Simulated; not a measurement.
## Molecular dynamics of Si$_{4}$H$_{10}$O (part 1 of 2)

System: Si$_{4}$H$_{10}$O.
Method: RKS r2SCAN/STO-3G.

It belongs to a series of runs on one base structure; here: dynamics from the last frame of an earlier run. Figures and captions count atoms from 1; the log counts them from 0 in places.

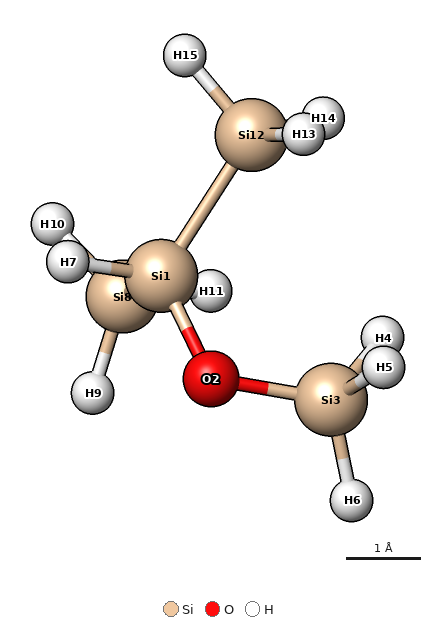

*The input geometry (ball-and-stick view, seen at a tilt; atoms are numbered from 1 in the order of the input).*

Bond lengths as drawn: H–Si 1.41 to 1.49 Å, O–Si 1.69 to 1.73 Å and Si–Si 2.29 to 2.31 Å.

**Input**
```yaml
crystal:
  periodic: [false, false, false]
  atoms:
    - { symbol: Si, position_ang: [-0.062173, -0.036684, 0.152029] }
    - { symbol: O, position_ang: [-0.058152, -0.035308, 1.881887] }
    - { symbol: Si, position_ang: [-1.507844, -0.410531, 2.657457] }
    - { symbol: H, position_ang: [-2.722319, -0.531559, 1.833285] }
    - { symbol: H, position_ang: [-1.431278, -1.805237, 3.083946] }
    - { symbol: H, position_ang: [-1.774184, 0.452743, 3.77369] }
    - { symbol: H, position_ang: [1.379963, -0.09682, -0.204167] }
    - { symbol: Si, position_ang: [-0.900088, 1.889376, -0.759117] }
    - { symbol: H, position_ang: [-0.598974, 3.001811, 0.046046] }
    - { symbol: H, position_ang: [-0.492531, 2.068298, -2.14834] }
    - { symbol: H, position_ang: [-2.373225, 1.902789, -0.698563] }
    - { symbol: Si, position_ang: [-1.058331, -1.893755, -0.797362] }
    - { symbol: H, position_ang: [-0.877336, -3.107256, 0.019215] }
    - { symbol: H, position_ang: [-2.481504, -1.725861, -1.039423] }
    - { symbol: H, position_ang: [-0.401515, -2.136349, -2.037207] }
basis:
  gaussian: { orbitals: STO-3G }
hamiltonian:
  xc: r2scan
md:
  timestep: 0.5
  n_steps: 140
  ensemble: nvt_langevin
  temperature: 1000.0
  initial_velocities: maxwell_boltzmann
  seed: 128041
  friction: 0.05
```

Run on 1 thread of Arm Neoverse V2, 24 GiB of memory available, shared host.

Run as:
```bash
dft run input.yaml --threads 1 --pin off --max-ram 2048MiB --backend cpu --events-out ev --progress --plain --runs-dir out
```

**What the program printed**
```
Engine: dft, aarch64-unknown-linux-gnu
Functional definition: r2SCAN
  parameter k0 = 0.174
  parameter k1 = 0.065
  parameter a1 = 4.9479
  exchange = r2scan_x(k0 = k0, k1 = k1, a1 = a1)
  correlation = r2scan_c
669 factors; integrals over basis functions are off by at most 1.4e-5 eV
mean field evaluation 1: about -33320.8675 eV, gradient 3.4e1 eV
mean field evaluation 2: about -33313.3336 eV, gradient 6.5e1 eV
mean field evaluation 4: about -33324.7573 eV, gradient 2.6e0 eV
mean field evaluation 8: about -33324.7135 eV, gradient 6.3e-2 eV
mean field -33324.71353746 eV, -1224.6606341995 hartree, gradient 3.9e-5 eV, S^2 0.000000; 0 other end points of the search recorded, 0 dependent functions left out
the calculation of the forces begins
reference -33324.71354638 eV, -1224.6606345274 hartree; 37, 37 occupied and 14, 14 virtual orbitals, 669 factors
md step     0: t =     0.00 fs  T =   933.3 K  F+E_penalty+E_count = -33324.71353746 eV  E_kin = 1.809640 eV  (22 SCF iters)
these checks for a lower state are left out or cut short: starts, cluster_reference, orbital_swaps, neighbouring_geometries, increment
669 factors; integrals over basis functions are off by at most 1.3e-5 eV
mean field evaluation 16: about -33324.7547 eV, gradient 3.3e-3 eV
mean field -33324.68686262 eV, -1224.6596539172 hartree, gradient 7.0e-5 eV, S^2 0.000000; 0 other end points of the search recorded, 0 dependent functions left out
the calculation of the forces begins
reference -33324.68687155 eV, -1224.6596542453 hartree; 37, 37 occupied and 14, 14 virtual orbitals, 669 factors
md step     1: t =     0.50 fs  T =   853.1 K  F+E_penalty+E_count = -33324.68686262 eV  E_kin = 1.653997 eV  (23 SCF iters)
[... from here on the SCF iterations and repeated set-up lines of each step are left out, up to the last step ...]
md step     2: t =     1.00 fs  T =   920.2 K  F+E_penalty+E_count = -33324.62420857 eV  E_kin = 1.784079 eV  (22 SCF iters)
md step     3: t =     1.50 fs  T =   816.5 K  F+E_penalty+E_count = -33324.54271519 eV  E_kin = 1.583163 eV  (23 SCF iters)
md step     4: t =     2.00 fs  T =   808.2 K  F+E_penalty+E_count = -33324.45912819 eV  E_kin = 1.567041 eV  (23 SCF iters)
md step     5: t =     2.50 fs  T =   784.2 K  F+E_penalty+E_count = -33324.39142457 eV  E_kin = 1.520569 eV  (22 SCF iters)
md step     6: t =     3.00 fs  T =   714.2 K  F+E_penalty+E_count = -33324.34781508 eV  E_kin = 1.384834 eV  (22 SCF iters)
md step     7: t =     3.50 fs  T =   684.9 K  F+E_penalty+E_count = -33324.31150073 eV  E_kin = 1.327919 eV  (25 SCF iters)
md step     8: t =     4.00 fs  T =   511.0 K  F+E_penalty+E_count = -33324.28759488 eV  E_kin = 0.990804 eV  (26 SCF iters)
md step     9: t =     4.50 fs  T =   478.8 K  F+E_penalty+E_count = -33324.28950713 eV  E_kin = 0.928407 eV  (26 SCF iters)
md step    10: t =     5.00 fs  T =   538.4 K  F+E_penalty+E_count = -33324.29835253 eV  E_kin = 1.043930 eV  (25 SCF iters)
md step    11: t =     5.50 fs  T =   558.1 K  F+E_penalty+E_count = -33324.28652927 eV  E_kin = 1.082114 eV  (25 SCF iters)
md step    12: t =     6.00 fs  T =   517.2 K  F+E_penalty+E_count = -33324.25531807 eV  E_kin = 1.002780 eV  (25 SCF iters)
md step    13: t =     6.50 fs  T =   476.6 K  F+E_penalty+E_count = -33324.20243352 eV  E_kin = 0.924002 eV  (24 SCF iters)
md step    14: t =     7.00 fs  T =   420.1 K  F+E_penalty+E_count = -33324.13575930 eV  E_kin = 0.814550 eV  (24 SCF iters)
md step    15: t =     7.50 fs  T =   433.3 K  F+E_penalty+E_count = -33324.06994748 eV  E_kin = 0.840122 eV  (24 SCF iters)
md step    16: t =     8.00 fs  T =   425.0 K  F+E_penalty+E_count = -33324.01845917 eV  E_kin = 0.823998 eV  (24 SCF iters)
md step    17: t =     8.50 fs  T =   462.8 K  F+E_penalty+E_count = -33323.98578288 eV  E_kin = 0.897268 eV  (25 SCF iters)
md step    18: t =     9.00 fs  T =   494.6 K  F+E_penalty+E_count = -33323.96146404 eV  E_kin = 0.958889 eV  (23 SCF iters)
md step    19: t =     9.50 fs  T =   433.9 K  F+E_penalty+E_count = -33323.96251172 eV  E_kin = 0.841254 eV  (25 SCF iters)
md step    20: t =    10.00 fs  T =   420.1 K  F+E_penalty+E_count = -33323.99166753 eV  E_kin = 0.814514 eV  (25 SCF iters)
md step    21: t =    10.50 fs  T =   417.6 K  F+E_penalty+E_count = -33324.03741128 eV  E_kin = 0.809768 eV  (25 SCF iters)
md step    22: t =    11.00 fs  T =   487.1 K  F+E_penalty+E_count = -33324.10764474 eV  E_kin = 0.944359 eV  (25 SCF iters)
md step    23: t =    11.50 fs  T =   549.0 K  F+E_penalty+E_count = -33324.17574662 eV  E_kin = 1.064413 eV  (23 SCF iters)
md step    24: t =    12.00 fs  T =   665.0 K  F+E_penalty+E_count = -33324.22424016 eV  E_kin = 1.289436 eV  (23 SCF iters)
md step    25: t =    12.50 fs  T =   649.2 K  F+E_penalty+E_count = -33324.24716775 eV  E_kin = 1.258744 eV  (23 SCF iters)
md step    26: t =    13.00 fs  T =   637.9 K  F+E_penalty+E_count = -33324.24332352 eV  E_kin = 1.236784 eV  (23 SCF iters)
md step    27: t =    13.50 fs  T =   642.7 K  F+E_penalty+E_count = -33324.20744106 eV  E_kin = 1.246041 eV  (23 SCF iters)
md step    28: t =    14.00 fs  T =   615.7 K  F+E_penalty+E_count = -33324.14962490 eV  E_kin = 1.193834 eV  (23 SCF iters)
md step    29: t =    14.50 fs  T =   555.2 K  F+E_penalty+E_count = -33324.10372580 eV  E_kin = 1.076516 eV  (23 SCF iters)
md step    30: t =    15.00 fs  T =   558.6 K  F+E_penalty+E_count = -33324.10476141 eV  E_kin = 1.083133 eV  (22 SCF iters)
md step    31: t =    15.50 fs  T =   564.9 K  F+E_penalty+E_count = -33324.15453948 eV  E_kin = 1.095271 eV  (23 SCF iters)
md step    32: t =    16.00 fs  T =   696.1 K  F+E_penalty+E_count = -33324.23536227 eV  E_kin = 1.349680 eV  (23 SCF iters)
md step    33: t =    16.50 fs  T =   773.4 K  F+E_penalty+E_count = -33324.31582289 eV  E_kin = 1.499551 eV  (23 SCF iters)
md step    34: t =    17.00 fs  T =   761.7 K  F+E_penalty+E_count = -33324.35405440 eV  E_kin = 1.476904 eV  (23 SCF iters)
md step    35: t =    17.50 fs  T =   792.8 K  F+E_penalty+E_count = -33324.34891837 eV  E_kin = 1.537155 eV  (23 SCF iters)
md step    36: t =    18.00 fs  T =   761.2 K  F+E_penalty+E_count = -33324.31463014 eV  E_kin = 1.475892 eV  (22 SCF iters)
md step    37: t =    18.50 fs  T =   720.6 K  F+E_penalty+E_count = -33324.26150157 eV  E_kin = 1.397253 eV  (23 SCF iters)
md step    38: t =    19.00 fs  T =   640.3 K  F+E_penalty+E_count = -33324.21107590 eV  E_kin = 1.241481 eV  (22 SCF iters)
md step    39: t =    19.50 fs  T =   663.6 K  F+E_penalty+E_count = -33324.18601283 eV  E_kin = 1.286642 eV  (24 SCF iters)
md step    40: t =    20.00 fs  T =   767.3 K  F+E_penalty+E_count = -33324.16767050 eV  E_kin = 1.487712 eV  (22 SCF iters)
md step    41: t =    20.50 fs  T =   782.9 K  F+E_penalty+E_count = -33324.14564945 eV  E_kin = 1.517884 eV  (22 SCF iters)
md step    42: t =    21.00 fs  T =   725.6 K  F+E_penalty+E_count = -33324.13123262 eV  E_kin = 1.406811 eV  (22 SCF iters)
md step    43: t =    21.50 fs  T =   689.0 K  F+E_penalty+E_count = -33324.12427162 eV  E_kin = 1.335817 eV  (21 SCF iters)
md step    44: t =    22.00 fs  T =   665.8 K  F+E_penalty+E_count = -33324.12396227 eV  E_kin = 1.290875 eV  (21 SCF iters)
md step    45: t =    22.50 fs  T =   669.7 K  F+E_penalty+E_count = -33324.11879318 eV  E_kin = 1.298448 eV  (22 SCF iters)
md step    46: t =    23.00 fs  T =   796.4 K  F+E_penalty+E_count = -33324.10288423 eV  E_kin = 1.544063 eV  (22 SCF iters)
md step    47: t =    23.50 fs  T =   734.8 K  F+E_penalty+E_count = -33324.08058672 eV  E_kin = 1.424695 eV  (22 SCF iters)
md step    48: t =    24.00 fs  T =   802.7 K  F+E_penalty+E_count = -33324.03386339 eV  E_kin = 1.556403 eV  (23 SCF iters)
md step    49: t =    24.50 fs  T =   783.5 K  F+E_penalty+E_count = -33323.96743915 eV  E_kin = 1.519093 eV  (23 SCF iters)
md step    50: t =    25.00 fs  T =   749.3 K  F+E_penalty+E_count = -33323.88957444 eV  E_kin = 1.452909 eV  (23 SCF iters)
md step    51: t =    25.50 fs  T =   754.1 K  F+E_penalty+E_count = -33323.79530901 eV  E_kin = 1.462199 eV  (23 SCF iters)
md step    52: t =    26.00 fs  T =   633.5 K  F+E_penalty+E_count = -33323.70114470 eV  E_kin = 1.228365 eV  (23 SCF iters)
md step    53: t =    26.50 fs  T =   706.4 K  F+E_penalty+E_count = -33323.62625975 eV  E_kin = 1.369661 eV  (23 SCF iters)
md step    54: t =    27.00 fs  T =   687.7 K  F+E_penalty+E_count = -33323.58791743 eV  E_kin = 1.333334 eV  (23 SCF iters)
md step    55: t =    27.50 fs  T =   679.7 K  F+E_penalty+E_count = -33323.58040629 eV  E_kin = 1.317912 eV  (23 SCF iters)
md step    56: t =    28.00 fs  T =   645.1 K  F+E_penalty+E_count = -33323.59159118 eV  E_kin = 1.250832 eV  (23 SCF iters)
md step    57: t =    28.50 fs  T =   588.0 K  F+E_penalty+E_count = -33323.61890569 eV  E_kin = 1.139996 eV  (23 SCF iters)
md step    58: t =    29.00 fs  T =   659.2 K  F+E_penalty+E_count = -33323.64761870 eV  E_kin = 1.278152 eV  (23 SCF iters)
md step    59: t =    29.50 fs  T =   712.9 K  F+E_penalty+E_count = -33323.66867556 eV  E_kin = 1.382266 eV  (25 SCF iters)
md step    60: t =    30.00 fs  T =   755.1 K  F+E_penalty+E_count = -33323.67733300 eV  E_kin = 1.464135 eV  (25 SCF iters)
md step    61: t =    30.50 fs  T =   752.3 K  F+E_penalty+E_count = -33323.66242407 eV  E_kin = 1.458606 eV  (24 SCF iters)
md step    62: t =    31.00 fs  T =   753.3 K  F+E_penalty+E_count = -33323.63989628 eV  E_kin = 1.460611 eV  (24 SCF iters)
md step    63: t =    31.50 fs  T =   680.5 K  F+E_penalty+E_count = -33323.63934550 eV  E_kin = 1.319401 eV  (23 SCF iters)
md step    64: t =    32.00 fs  T =   805.4 K  F+E_penalty+E_count = -33323.68959844 eV  E_kin = 1.561680 eV  (23 SCF iters)
md step    65: t =    32.50 fs  T =   847.1 K  F+E_penalty+E_count = -33323.77020675 eV  E_kin = 1.642533 eV  (24 SCF iters)
md step    66: t =    33.00 fs  T =   823.3 K  F+E_penalty+E_count = -33323.83300625 eV  E_kin = 1.596224 eV  (24 SCF iters)
md step    67: t =    33.50 fs  T =   750.9 K  F+E_penalty+E_count = -33323.87397693 eV  E_kin = 1.455845 eV  (24 SCF iters)
md step    68: t =    34.00 fs  T =   829.7 K  F+E_penalty+E_count = -33323.90823203 eV  E_kin = 1.608789 eV  (24 SCF iters)
md step    69: t =    34.50 fs  T =   919.5 K  F+E_penalty+E_count = -33323.93673502 eV  E_kin = 1.782774 eV  (24 SCF iters)
md step    70: t =    35.00 fs  T =   976.2 K  F+E_penalty+E_count = -33323.96213605 eV  E_kin = 1.892704 eV  (24 SCF iters)
md step    71: t =    35.50 fs  T =   946.9 K  F+E_penalty+E_count = -33323.98406823 eV  E_kin = 1.835859 eV  (24 SCF iters)
md step    72: t =    36.00 fs  T =   968.9 K  F+E_penalty+E_count = -33323.98465794 eV  E_kin = 1.878681 eV  (24 SCF iters)
md step    73: t =    36.50 fs  T =  1131.9 K  F+E_penalty+E_count = -33323.96018683 eV  E_kin = 2.194593 eV  (24 SCF iters)
md step    74: t =    37.00 fs  T =  1161.5 K  F+E_penalty+E_count = -33323.92591641 eV  E_kin = 2.252083 eV  (24 SCF iters)
md step    75: t =    37.50 fs  T =  1005.8 K  F+E_penalty+E_count = -33323.87410082 eV  E_kin = 1.950088 eV  (25 SCF iters)
md step    76: t =    38.00 fs  T =   947.9 K  F+E_penalty+E_count = -33323.81206983 eV  E_kin = 1.837944 eV  (25 SCF iters)
md step    77: t =    38.50 fs  T =  1028.0 K  F+E_penalty+E_count = -33323.76267940 eV  E_kin = 1.993214 eV  (25 SCF iters)
md step    78: t =    39.00 fs  T =  1044.7 K  F+E_penalty+E_count = -33323.74240749 eV  E_kin = 2.025555 eV  (24 SCF iters)
md step    79: t =    39.50 fs  T =   971.2 K  F+E_penalty+E_count = -33323.75156440 eV  E_kin = 1.882966 eV  (26 SCF iters)
md step    80: t =    40.00 fs  T =  1016.2 K  F+E_penalty+E_count = -33323.77407174 eV  E_kin = 1.970312 eV  (26 SCF iters)
md step    81: t =    40.50 fs  T =  1037.2 K  F+E_penalty+E_count = -33323.80381417 eV  E_kin = 2.010961 eV  (25 SCF iters)
md step    82: t =    41.00 fs  T =  1047.2 K  F+E_penalty+E_count = -33323.84793765 eV  E_kin = 2.030347 eV  (25 SCF iters)
md step    83: t =    41.50 fs  T =  1164.5 K  F+E_penalty+E_count = -33323.88423273 eV  E_kin = 2.257762 eV  (26 SCF iters)
md step    84: t =    42.00 fs  T =  1046.2 K  F+E_penalty+E_count = -33323.88649489 eV  E_kin = 2.028447 eV  (26 SCF iters)
md step    85: t =    42.50 fs  T =  1002.9 K  F+E_penalty+E_count = -33323.85682966 eV  E_kin = 1.944501 eV  (26 SCF iters)
md step    86: t =    43.00 fs  T =   978.9 K  F+E_penalty+E_count = -33323.80552706 eV  E_kin = 1.898080 eV  (26 SCF iters)
md step    87: t =    43.50 fs  T =   938.4 K  F+E_penalty+E_count = -33323.74206345 eV  E_kin = 1.819406 eV  (25 SCF iters)
md step    88: t =    44.00 fs  T =   921.7 K  F+E_penalty+E_count = -33323.68875940 eV  E_kin = 1.787166 eV  (25 SCF iters)
md step    89: t =    44.50 fs  T =   928.9 K  F+E_penalty+E_count = -33323.66010016 eV  E_kin = 1.801076 eV  (25 SCF iters)
md step    90: t =    45.00 fs  T =   981.6 K  F+E_penalty+E_count = -33323.63518154 eV  E_kin = 1.903296 eV  (25 SCF iters)
md step    91: t =    45.50 fs  T =   933.9 K  F+E_penalty+E_count = -33323.61536091 eV  E_kin = 1.810811 eV  (24 SCF iters)
md step    92: t =    46.00 fs  T =   892.9 K  F+E_penalty+E_count = -33323.61991723 eV  E_kin = 1.731291 eV  (24 SCF iters)
md step    93: t =    46.50 fs  T =   959.4 K  F+E_penalty+E_count = -33323.63122421 eV  E_kin = 1.860110 eV  (24 SCF iters)
md step    94: t =    47.00 fs  T =   940.3 K  F+E_penalty+E_count = -33323.64691594 eV  E_kin = 1.823239 eV  (24 SCF iters)
md step    95: t =    47.50 fs  T =   905.7 K  F+E_penalty+E_count = -33323.66931094 eV  E_kin = 1.756051 eV  (22 SCF iters)
md step    96: t =    48.00 fs  T =   900.1 K  F+E_penalty+E_count = -33323.66915579 eV  E_kin = 1.745226 eV  (23 SCF iters)
md step    97: t =    48.50 fs  T =   894.6 K  F+E_penalty+E_count = -33323.65981350 eV  E_kin = 1.734483 eV  (23 SCF iters)
md step    98: t =    49.00 fs  T =   917.9 K  F+E_penalty+E_count = -33323.67026369 eV  E_kin = 1.779761 eV  (23 SCF iters)
md step    99: t =    49.50 fs  T =   983.5 K  F+E_penalty+E_count = -33323.70821532 eV  E_kin = 1.906869 eV  (23 SCF iters)
md step   100: t =    50.00 fs  T =  1026.9 K  F+E_penalty+E_count = -33323.75448647 eV  E_kin = 1.991032 eV  (21 SCF iters)
md step   101: t =    50.50 fs  T =   978.7 K  F+E_penalty+E_count = -33323.78768769 eV  E_kin = 1.897694 eV  (21 SCF iters)
md step   102: t =    51.00 fs  T =   997.1 K  F+E_penalty+E_count = -33323.79122948 eV  E_kin = 1.933181 eV  (22 SCF iters)
md step   103: t =    51.50 fs  T =   962.5 K  F+E_penalty+E_count = -33323.75278169 eV  E_kin = 1.866180 eV  (22 SCF iters)
md step   104: t =    52.00 fs  T =   986.3 K  F+E_penalty+E_count = -33323.67560815 eV  E_kin = 1.912306 eV  (21 SCF iters)
md step   105: t =    52.50 fs  T =   877.1 K  F+E_penalty+E_count = -33323.57555960 eV  E_kin = 1.700668 eV  (21 SCF iters)
md step   106: t =    53.00 fs  T =   878.1 K  F+E_penalty+E_count = -33323.47606259 eV  E_kin = 1.702624 eV  (21 SCF iters)
md step   107: t =    53.50 fs  T =   866.4 K  F+E_penalty+E_count = -33323.39707762 eV  E_kin = 1.679774 eV  (21 SCF iters)
md step   108: t =    54.00 fs  T =   902.0 K  F+E_penalty+E_count = -33323.38451102 eV  E_kin = 1.748977 eV  (23 SCF iters)
md step   109: t =    54.50 fs  T =   823.6 K  F+E_penalty+E_count = -33323.41884737 eV  E_kin = 1.596906 eV  (23 SCF iters)
md step   110: t =    55.00 fs  T =   869.0 K  F+E_penalty+E_count = -33323.44495920 eV  E_kin = 1.684864 eV  (23 SCF iters)
md step   111: t =    55.50 fs  T =   854.7 K  F+E_penalty+E_count = -33323.45976213 eV  E_kin = 1.657216 eV  (22 SCF iters)
md step   112: t =    56.00 fs  T =   879.3 K  F+E_penalty+E_count = -33323.46325740 eV  E_kin = 1.704937 eV  (22 SCF iters)
md step   113: t =    56.50 fs  T =   938.2 K  F+E_penalty+E_count = -33323.45363785 eV  E_kin = 1.819049 eV  (23 SCF iters)
md step   114: t =    57.00 fs  T =   888.5 K  F+E_penalty+E_count = -33323.42643472 eV  E_kin = 1.722782 eV  (23 SCF iters)
md step   115: t =    57.50 fs  T =   869.7 K  F+E_penalty+E_count = -33323.36702904 eV  E_kin = 1.686316 eV  (23 SCF iters)
md step   116: t =    58.00 fs  T =   916.7 K  F+E_penalty+E_count = -33323.26889455 eV  E_kin = 1.777310 eV  (23 SCF iters)
md step   117: t =    58.50 fs  T =   735.7 K  F+E_penalty+E_count = -33323.17692997 eV  E_kin = 1.426423 eV  (23 SCF iters)
md step   118: t =    59.00 fs  T =   751.8 K  F+E_penalty+E_count = -33323.14889214 eV  E_kin = 1.457704 eV  (23 SCF iters)
```

Time and hardware: the r2SCAN/STO-3G dynamics run behind this (15 atoms in its input) needed 15 min on one thread of Arm Neoverse V2. The machine was shared with other jobs. The program was a development build.
